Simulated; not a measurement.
**From PBE to G0W0: HfSeS (1T monolayer (Janus))**

Aim: the quasiparticle gap of HfSeS (1T monolayer (Janus)), starting from PBE.

Program: an electronic-structure code. Level of theory: PBE, then G0W0 on it, plane waves, PAW. Results are calculated unless marked as measured.

### Step 1. Starting point

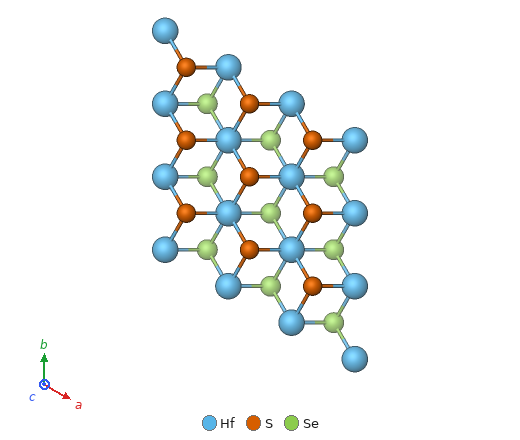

Start, viewed from above; hafnium blue, sulfur orange, selenium green. 3×3×1 cells are drawn. Some periodic images of atoms are drawn too.

The cell holds 3 atoms: 1 Hf, 1 S and 1 Se. Its edges and angles: a = 3.718 Å, b = 3.718 Å, c = 29.200 Å, α = 90.0°, β = 90.0°, γ = 120.0°. Vacuum lies along c.

The structure was relaxed with PBE. The runs that relaxed it are not among those shown. Spin-orbit coupling is left out unless a step names it. The Coulomb interaction is cut off across the vacuum.

### Step 2. Bands along the symmetry lines

Levels along a band path and on the mesh show where this functional puts the band edges.

This step: DFT, PBE, plane waves, PAW; PAW set soft_1.

input.yaml reads:

```yaml
crystal:
  lattice:
    - [3.7179336026, 0.0, 0.0]
    - [-1.8589668013, 3.2198249494, 0.0]
    - [0.0, 0.0, 29.2]
  atoms:
    - { symbol: Hf, position: [0.0, 0.0, 0.5040334804] }
    - { symbol: S, position: [0.3333333333, 0.6666666667, 0.5515380749] }
    - { symbol: Se, position: [0.6666666667, 0.3333333333, 0.4484619251] }
  periodic: [true, true, false]
kpoints:
  mp_grid: { grid: [6, 6, 1] }
  band_path:
    path:
      - [0, 0, 0]
      - [0.5, 0, 0]
      - [0.3333333333333, 0.3333333333333, 0]
      - [0, 0, 0]
    npoints: 10
hamiltonian:
  xc: pbe
  pseudopotentials: { kind: paw, paw: { folder: soft_1 } }
scf:
  occupations: { method: fermi_dirac, width: 0.02 }
  n_extra_bands: 5
output:
  eigenvalues: true
  write_density: true
  write_potential: true
  elf: true
  volumetric_format: npy
```

Command:

```console
$ dft run input.yaml --threads 4 --pin off --max-ram 17510MiB --backend cpu --events-out ev --progress --plain --runs-dir out
```

Numbers of over 12 decimals in the logs are rounded to 6 here.

What it wrote:

```text
scf.n_extra_bands = 5 over 24 filled bands (N_el = 48.0): the run solves 29 bands
Engine: dft, aarch64-unknown-linux-gnu
Pseudopotentials: kind: paw
Pseudopotential: Hf, paw, valence charge 26, recommended cutoff 420 eV (normal), soft_1/Hf.paw
Pseudopotential: S, paw, valence charge 6, recommended cutoff 420 eV (normal), soft_1/S.paw
Pseudopotential: Se, paw, valence charge 16, recommended cutoff 420 eV (normal), soft_1/Se.paw
Functional definition: PBE
  parameter kappa = 0.804
  parameter beta = 0.066725
  exchange = pbe_x(kappa = kappa, mu = beta*pi^2/3)
  correlation = pbe_c(beta = beta)
Crystal: 3 atoms, lattice volume = 349.556 Å³
Basis set: ecut = 420 eV, 6865 PW (Γ)
Bands: 29, of which v1, the nominal top of the filled ones, is band 24 counted from 1 (23 counted from 0)
Symmetry: 6 space group operations
Space group: P3m1 (ITA 156), of the structure as read, at distance tolerance 7.0e-5 Å
k-points: 7 of 36 (time reversal used)
Non-local potential: Hf, projectors of the file, l = 0: 3, l = 1: 2, l = 2: 2, l = 3: 3
Non-local potential: S, projectors of the file, l = 0: 2, l = 1: 2, l = 2: 1
Non-local potential: Se, projectors of the file, l = 0: 2, l = 1: 2, l = 2: 3, l = 3: 1
PAW form: soft (Blöchl's): semilocal exchange-correlation on the pseudo side does not see the compensation charge
PAW one-centre angular grid: Hf, 590 points (default); XC on 64 Gauss nodes
PAW one-centre angular grid: S, 110 points (default); XC on 64 Gauss nodes
PAW one-centre angular grid: Se, 590 points (default); XC on 64 Gauss nodes
Initial density: superposition of atomic densities (neutral atoms: chi_scale 0, normalization atom)
Initial wavefunctions: pseudopotential atomic-orbital guess
Functional: x = pbe(κ = 0.804, μ = 0.219515), c = pbe(β = 0.066725)
SCF iter   1: F=—  HF=-22098.474157 eV  |F-HF|=—  |Δ(HF+E_count)|=         —  Δρ=2.17e-2  dr2=2.73e0  ethr=3.10e-3  ⟨swp⟩=14.9  Hψ=1398  notcnv=0
preconditioner: auto → Resta (q_TF=auto, 1.960 Å⁻¹)  ε∞=1.8  [insulator: Δε(μ)=1.671 eV  Ē_g=11.815 eV  σ=0.020 eV  W_gap=1.00  n_scr=24 (ndim 8)  ℏωp=10.9 eV  f_vac=0.770  D(μ)=0.00/eV (n_scr^D=0)  ε∞_Penn≈1.8  vacuum switching on, ρ_ref=1.0e-2 e/Å³]
SCF iter   2: F=—  HF=-22097.787589 eV  |F-HF|=—  |Δ(HF+E_count)|=   6.87e-1  Δρ=9.09e-3  dr2=4.51e-1  ethr=3.10e-3  ⟨swp⟩=4.9  Hψ=525  notcnv=0  defer=7
SCF iter   3: F=—  HF=-22097.719273 eV  |F-HF|=—  |Δ(HF+E_count)|=   6.83e-2  Δρ=5.08e-3  dr2=1.27e-1  ethr=9.39e-4  ⟨swp⟩=3.9  Hψ=407  notcnv=0  defer=7
SCF iter   4: F=—  HF=-22097.712256 eV  |F-HF|=—  |Δ(HF+E_count)|=   7.02e-3  Δρ=2.53e-3  dr2=6.72e-2  ethr=2.64e-4  ⟨swp⟩=3.9  Hψ=397  notcnv=0  defer=7
SCF iter   5: F=—  HF=-22097.707559 eV  |F-HF|=—  |Δ(HF+E_count)|=   4.70e-3  Δρ=1.24e-3  dr2=1.31e-2  ethr=1.40e-4  ⟨swp⟩=4.0  Hψ=339  notcnv=0  defer=6
SCF iter   6: F=—  HF=-22097.707651 eV  |F-HF|=—  |Δ(HF+E_count)|=   9.21e-5  Δρ=6.15e-4  dr2=2.53e-3  ethr=2.73e-5  ⟨swp⟩=3.1  Hψ=343  notcnv=0  defer=6
SCF iter   7: F=—  HF=-22097.707750 eV  |F-HF|=—  |Δ(HF+E_count)|=   9.86e-5  Δρ=1.70e-4  dr2=1.24e-4  ethr=5.27e-6  ⟨swp⟩=3.0  Hψ=423  notcnv=0  defer=6
SCF iter   8: F=—  HF=-22097.707669 eV  |F-HF|=—  |Δ(HF+E_count)|=   8.06e-5  Δρ=6.57e-5  dr2=1.50e-5  ethr=2.59e-7  ⟨swp⟩=2.7  Hψ=416  notcnv=0  defer=6
SCF iter   9: F=—  HF=-22097.707628 eV  |F-HF|=—  |Δ(HF+E_count)|=   4.16e-5  Δρ=2.05e-5  dr2=1.07e-6  ethr=3.13e-8  ⟨swp⟩=2.9  Hψ=444  notcnv=0  defer=6
SCF iter  10: F=-22097.707628 eV  HF=-22097.707628 eV  |F-HF|=2.65e-8  |Δ(HF+E_count)|=   3.08e-7  Δρ=4.34e-6  dr2=6.17e-8  ethr=2.08e-10  ⟨swp⟩=13.7  Hψ=1102  notcnv=0
SCF 1 converged in 10 iterations: F = -22097.707628 eV  dr2 = 6.17e-8
  greatest PAW one-centre occupation: 1.000 electrons in one spin orbital (limit 2), on the Se atom at site 2 (counted from 0), in its partial waves of l = 2
NSCF: frozen V_eff on 31 k-points
WARN: The output density's exchange-correlation potential varies sharply where the density is thin. Do not read a vacuum level from v_tot or v_xc, or from such a field of the output density. On a cell that repeats whose density bears no net charge and no dipole along the vacuum's axis use v_es (v_loc + v_h of the components); under efield.dipole_correction with no amplitude use v_es + v_field, which holds any externa [...]
SCF converged after 10 iterations
Free energy (F): -22097.707628 eV
Harris-Foulkes:  -22097.707628 eV  (|F-HF|=2.65e-8)
Internal energy: -22097.707628 eV  (E = F + TS)
E sigma→0 (E₀):  -22097.707628 eV
Fermi energy:    -5.390553 eV
--- Per-component energies (eV) ---
  E_band       = -1308.352928
  E_kinetic    = 620.225235
  E_local      = -115067.894819  (includes V_loc(G=0)·N_el)
  E_nonlocal   = -259.540898
  E_hartree    = 57040.796711
  E_xc         = -439.739316
  E_vxc        = -426.742842  (∫ρ·V_xc dr)
  E_paw        = -10435.664213  (= ΣΔE_a)
  E_vpaw       = -256.010632  (= ΣTr[D̂ρ^β])
  E_aug_tail   = -0.000294  (compensation charges beyond the density's cutoff)
  E_ewald      = 46444.109967
  E_smearing   = -0.000000  (= −TS)
  E_closure    = 0.000000  (closes the sum)
  Σ components = -22097.707628   (vs F -22097.707628, Δ=0.00e0)
--- Band table (eV; the first three rows and the last of 7) ---
  k-point 0: bands = [... 20 lower, -8.6575, -6.9588, -5.8132, -5.8132, -4.1931, -4.1931, -3.5630, -1.2543, ... 1 higher]
  k-point 1: bands = [... 20 lower, -8.5444, -7.4363, -6.5629, -6.4225, -4.3249, -3.4335, -3.0066, -1.5180, ... 1 higher]
  k-point 2: bands = [... 20 lower, -8.5543, -8.4590, -6.9655, -6.8885, -4.7992, -2.6525, -2.4565, -0.7460, ... 1 higher]
  k-point 6: bands = [... 20 lower, -9.2789, -8.0045, -7.9050, -7.8103, -3.5050, -2.8984, -2.6149, -0.6563, ... 1 higher]
```

It took 5 s on 4 threads of Arm Neoverse V2, shared host; peak memory 0.64 GiB; 19 s of CPU time.

The column dr2 measures how far the density is from self-consistency, as an energy; F and HF (Harris–Foulkes) agree once it is small.

Numbers from this step:

```yaml
filled_bands: 24
gap: 0.8535 eV
valence_top_at: Γ
conduction_bottom_at: M
least_direct_gap: 1.620 eV
cell_height: 29.2 Å
thickness_between_outer_atoms: 3.010 Å
ionisation_potential_top_face: 5.797 eV
electron_affinity_top_face: 4.944 eV
```

Over mesh and path the gap is 0.853 eV, from k = Γ to k = (0.500, 0.000, 0.000). The least direct gap found is 1.620 eV, at k = Γ. The program's warnings for this run: xc potential rough in thin density.

The electronic bands at the labelled points (eV, zero at the top of the highest nominally filled band):

| point | band 21 | band 22 | band 23 | band 24 | band 25 | band 26 | band 27 | band 28 |
| --- | --- | --- | --- | --- | --- | --- | --- | --- |
| Γ | -2.84 | -1.15 | 0.00 | 0.00 | 1.62 | 1.62 | 2.25 | 4.56 |
| M | -2.69 | -2.55 | -1.55 | -1.12 | 0.85 | 3.47 | 3.52 | 5.51 |
| K | -3.47 | -2.19 | -2.09 | -2.00 | 2.31 | 2.91 | 3.20 | 5.16 |
| Γ | -2.84 | -1.15 | 0.00 | 0.00 | 1.62 | 1.62 | 2.25 | 4.56 |

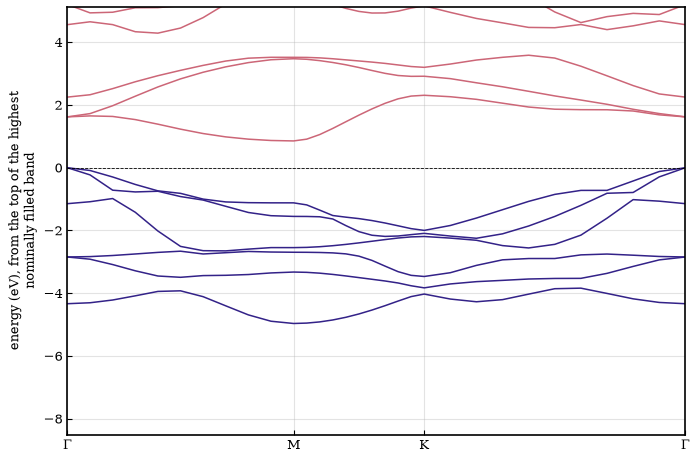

Electronic bands along the path; lines of filled and empty bands in two colours.

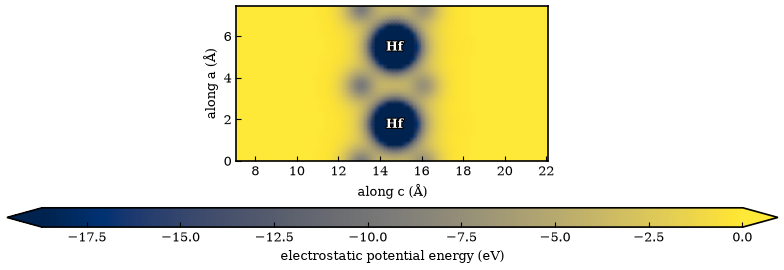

Electrostatic potential energy in the ca plane at fractional y = 0.000, with atoms of Hf within 0.2 Å of it. With pseudopotentials it is smooth inside the atoms' cores, unlike the true potential. The map starts off the cell's origin, so that atoms lie inside it. The far vacuum is left out of the map.

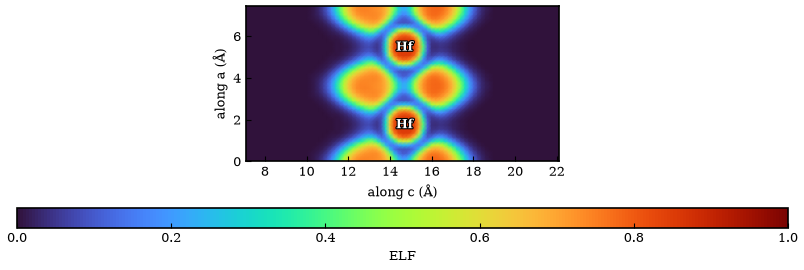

ELF in the ca plane at fractional y = 0.000, with atoms of Hf within 0.2 Å of it. It is the smooth field of the valence electrons, not physical close to the nuclei. The map starts off the cell's origin, so that atoms lie inside it. The far vacuum is left out of the map.

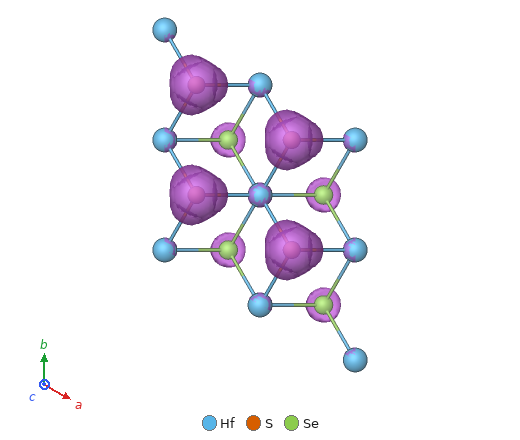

Surface of ELF = 0.84. 2×2×1 cells are drawn.

### Step 3. One-shot GW

G0W0 replaces the xc potential by a self-energy built once from the orbitals of the start. Levels are corrected in the window of bands that the input names, at points of the mesh.

This step: G0W0 on PBE, plane waves, PAW; PAW set soft_1.

input.yaml, the sections that differ from step 2:

```yaml
kpoints:
  mp_grid: { grid: [6, 6, 1] }
scf:
  occupations: { method: fixed }
  convergence: { dr2_threshold: 1.0e-10 }
gw:
  n_empty_bands: 677
  ecut_chi: 90.0
  qp_bands: [v2, c2]
  qp_kpoints: band_edges
  screening: { model: contour_deformation }
# crystal, hamiltonian: as in step 2
# output: removed
```

What it wrote:

```text
[...]
Crystal: 3 atoms, lattice volume = 349.556 Å³
Basis set: ecut = 420 eV, 6865 PW (Γ)
Bands: 29, of which v1, the nominal top of the filled ones, is band 24 counted from 1 (23 counted from 0)
Symmetry: 6 space group operations
[...]
k-points: 7 of 36 (time reversal used)
[...]
SCF iter   1: F=—  HF=-22098.471166 eV  |F-HF|=—  |Δ(HF+E_count)|=         —  Δρ=2.16e-2  dr2=2.71e0  ethr=3.10e-3  ⟨swp⟩=6.7  Hψ=928  notcnv=0  defer=19
[...]
SCF iter  14: F=-22097.707628 eV  HF=-22097.707628 eV  |F-HF|=7.28e-11  |Δ(HF+E_count)|=  2.18e-11  Δρ=6.19e-8  dr2=1.73e-11  ethr=1.00e-12  ⟨swp⟩=18.9  Hψ=1132  notcnv=0
SCF 1 converged in 14 iterations: F = -22097.707628 eV  dr2 = 1.73e-11
[...]
NSCF: frozen V_eff on 7 k-points
G₀W₀ screening: q 1/7
[... further progress lines ...]
SCF converged after 14 iterations
Free energy (F): -22097.707628 eV
[...]
Internal energy: -22097.707628 eV  (E = F + TS)
E sigma→0 (E₀):  -22097.707628 eV
Fermi energy:    -5.813366 eV
[...]
--- Band table (eV; the first three rows and the last of 7) ---
  k-point 0: bands = [... 20 lower, -8.6576, -6.9589, -5.8134, -5.8134, -4.1931, -4.1931, -3.5630, -1.2543, ... 1 higher]
  k-point 1: bands = [... 20 lower, -8.5444, -7.4364, -6.5631, -6.4226, -4.3250, -3.4335, -3.0066, -1.5180, ... 1 higher]
  k-point 2: bands = [... 20 lower, -8.5544, -8.4591, -6.9656, -6.8886, -4.7992, -2.6526, -2.4566, -0.7461, ... 1 higher]
  k-point 6: bands = [... 20 lower, -9.2790, -8.0045, -7.9051, -7.8104, -3.5050, -2.8984, -2.6149, -0.6564, ... 1 higher]
--- G₀W₀: contour deformation, 7 samples at zero and on the imaginary axis and 2 off it, 36 q-points, 677 empty bands' worth ---
  eigenvalues of the whole cell's RPA ε∞ on this k-mesh (on a slab, of 1 + 4πα/V) = 1.1617, 3.8561, 3.8561; static W/v taken at q = 0 is 0.475221
  bands read: the sum over 701 bands ends inside a degenerate multiplet in 1 slot, whose members it reads at an even weight; the widest, k=0: bands 701 to 702 (counted from 1) at 1/2 each
  gw.qp_kpoints: band_edges: 6 of 7 stored k-points solved, in 1 pass; an edge of the gap read off the rows below is read off those points alone
    valence top: of the k-points left out ik 5 came nearest to being solved in a further pass, in band 24 (counted from 1, as in the quasiparticle table): it holds the edge there only if its correction is more favourable than any solved in that band by at least 1.485 eV; those differ by 0.090 eV
    conduction bottom: of the k-points left out ik 5 came nearest to being solved in a further pass, in band 25 (counted from 1, as in the quasiparticle table): it holds the edge there only if its correction is more favourable than any solved in that band by at least 0.868 eV; those differ by 0.096 eV
    ik  band        ε_KS         Σx   Σc(E_QP)       V_xc       Z   E_QP_lin       E_QP  E_QP is
     0    23     -5.8134   -18.0345     1.4144   -16.0558  0.7182    -6.3915    -6.3777  root
     0    24     -5.8134   -18.0345     1.4144   -16.0558  0.7182    -6.3915    -6.3777  root
     0    25     -4.1931   -10.7641    -4.5026   -15.8368  0.7118    -3.6071    -3.6231  root
     0    26     -4.1931   -10.7641    -4.5026   -15.8368  0.7118    -3.6071    -3.6231  root
     1    23     -6.5631   -17.3716     1.9092   -14.8189  0.7047    -7.2278    -7.2065  root
     1    24     -6.4226   -17.4685     1.3598   -15.5491  0.7120    -6.9969    -6.9823  root
     1    25     -4.3250   -10.4065    -4.2878   -15.2250  0.7145    -3.7808    -3.7943  root
     1    26     -3.4335   -11.2579    -4.6346   -16.4395  0.6949    -2.8722    -2.8865  root
     2    23     -6.9656   -17.5655     2.0568   -14.8708  0.6964    -7.6268    -7.6035  root
     2    24     -6.8886   -17.6853     1.7675   -15.2973  0.7052    -7.5293    -7.5091  root
     2    25     -4.7992   -10.0291    -3.9750   -14.4919  0.7198    -4.3010    -4.3114  root
     2    26     -2.6526   -11.2976    -5.3017   -17.1957  0.6783    -2.0418    -2.0562  root
     3    23     -7.3645   -17.5023     2.2525   -14.5732  0.6894    -8.0702    -8.0412  root
     3    24     -6.9329   -17.9085     1.9498   -15.3092  0.7048    -7.6050    -7.5824  root
     3    25     -4.9598   -10.1839    -3.8154   -14.4737  0.7199    -4.4757    -4.4853  root
     3    26     -2.3405   -11.6403    -5.6516   -17.9300  0.6775    -1.6773    -1.7024  root
     4    23     -7.3659   -17.2687     1.7758   -14.9171  0.6897    -7.9588    -7.9417  root
     4    24     -6.6630   -17.7485     1.9913   -15.1223  0.7016    -7.3186    -7.2979  root
     4    25     -3.9490   -10.3241    -4.5167   -15.3675  0.7052    -3.4078    -3.4224  root
     4    26     -3.5255   -10.6844    -4.2997   -15.4846  0.7014    -3.0116    -3.0250  root
     6    23     -7.9051   -17.6013     2.5872   -14.3259  0.6798    -8.6212    -8.5932  root
     6    24     -7.8104   -17.7691     2.3126   -14.8416  0.6729    -8.4519    -8.4252  root
     6    25     -3.5050   -10.1811    -4.9523   -15.6959  0.7032    -2.9252    -2.9426  root
     6    26     -2.8984   -11.0285    -4.9080   -16.4964  0.6862    -2.3204    -2.3385  root
```

Wall time 12 min (4 threads); peak memory 8.4 GiB.

This step gave:

```
bands summed                                    : 701
plane waves in the screening matrix             : 651
q-points in the mesh                            : 36
G0W0 gap over the corrected points              : 1.892 eV
k of the valence top                            : 0, 0, 0
k of the conduction bottom                      : 0, -0.5, 0
starting gap on the mesh                        : 0.8536 eV
Z at the valence top                            : 0.7182
Z at the conduction bottom                      : 0.7199
least direct G0W0 gap over the corrected points : 2.755 eV
```

Over 6 of 7 irreducible mesh points the G0W0 gap is 1.892 eV, from k = Γ to k = (0.000, -0.500, 0.000). The PBE gap of this run on the mesh is 0.854 eV. The two states that bound the G0W0 gap lie that far apart at the start, so the correction of the gap is 1.892 − 0.854 = +1.038 eV.

Labels follow the order of the start: v1 is the top filled band, c1 the lowest empty one; levels that stay degenerate share a row, the window can cut a multiplet, doubted levels are not marked in this list, bands outside the window were not corrected, and the list may be a part of the corrected levels. Levels before and after the correction, in eV, zero at the valence-band top of each column:

|  | conduction bottom | valence top |
| --- | --- | --- |
| Kohn-Sham | 0.85 | 0.00 |
| G0W0 | 1.89 | 0.00 |

|  | level | occupation | energy (eV) |
| --- | --- | --- | --- |
| Kohn-Sham | Γ v2-v1 | 2 | 0.000 |
| Kohn-Sham | Γ c1-c2 | 0 | 1.620 |
| Kohn-Sham | (0 -0.5 0) v2 | 2 | -1.551 |
| Kohn-Sham | (0 -0.5 0) v1 | 2 | -1.119 |
| Kohn-Sham | (0 -0.5 0) c1 | 0 | 0.854 |
| Kohn-Sham | (0 -0.5 0) c2 | 0 | 3.473 |
| G0W0 | Γ v2-v1 | 2 | 0.000 |
| G0W0 | Γ c1-c2 | 0 | 2.755 |
| G0W0 | (0 -0.5 0) v2 | 2 | -1.663 |
| G0W0 | (0 -0.5 0) v1 | 2 | -1.205 |
| G0W0 | (0 -0.5 0) c1 | 0 | 1.892 |
| G0W0 | (0 -0.5 0) c2 | 0 | 4.675 |

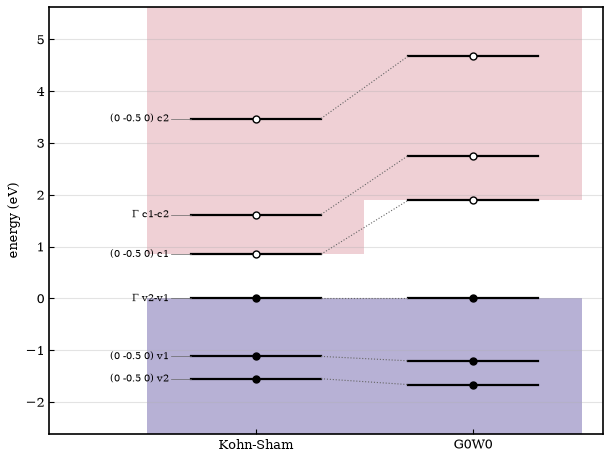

Levels before and after the correction. Shaded: valence and conduction bands. Filled marks are occupied levels, open marks empty ones.

The parts of the quasiparticle energy for the two states that bound the G0W0 gap, in eV on the run's own scale (QP = start + Σx + Σc − Vxc, with Σc at the quasiparticle energy):

| edge | k | band | start | Σx | Σc | Vxc | Z | QP |
| --- | --- | --- | --- | --- | --- | --- | --- | --- |
| valence top | Γ | 23 | −5.813 | −18.035 | 1.414 | −16.056 | 0.718 | −6.378 |
| conduction bottom | (0.000, -0.500, 0.000) | 25 | −4.960 | −10.184 | −3.815 | −14.474 | 0.720 | −4.485 |

(Continued in part 2 of 2.)

[Paths, hosts, dates, memory and timing lines, banners, echoed tables and standing remarks are left out of the program output.]

[Logs are printed without paths, hosts, clocks, repeated set-up lines and the standing remarks that a program may print on its own settings, such as how far it seeks lower states.]

[Runs of the session that timed out or met a known fault of the program may be left out.]

[Cells called generated may have been cut or substituted from an entry of the Crystallography Open Database or the Materials Project.]

[Hosts, paths, dates, database ids (printed as entryN), source tags and the programs' standing remarks are cut or masked in the printed files.]
